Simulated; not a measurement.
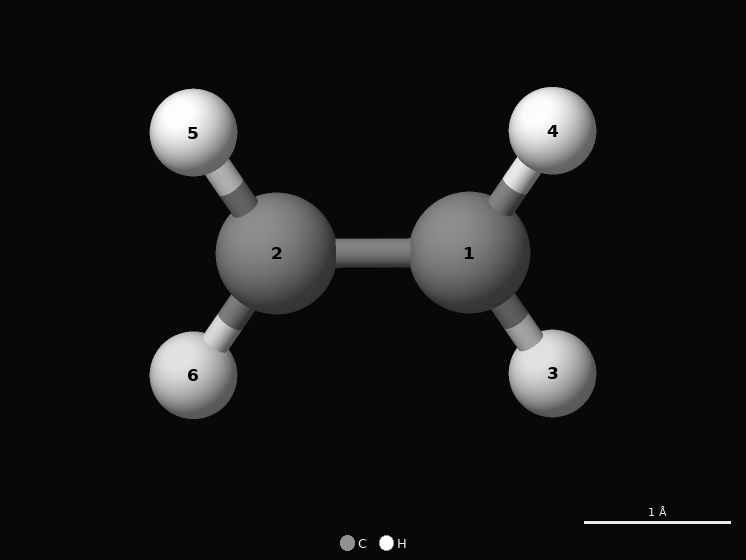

Orthographic view with a scale bar. The computed structure is the end point of a PBE0-D4/def2-TZVP optimisation. No frequency run is at hand to confirm it as a minimum.

Reconstruct the coordinates (Å) as seen: x to the right, y up, z towards the viewer, origin at the mean of the atomic positions.

```xyz
6
C2H4
C    0.66   0.00  -0.01
C   -0.66   0.00   0.01
H    1.23  -0.83  -0.41
H    1.23   0.84   0.39
H   -1.23   0.83   0.41
H   -1.23  -0.84  -0.39
```

Timing: the PBE0-D4/def2-TZVP relaxation behind this (6 atoms in its input) needed 2.7 s of wall time on 2 threads of Arm Neoverse V1. The host was shared, so the time is rough. The program was a development build.
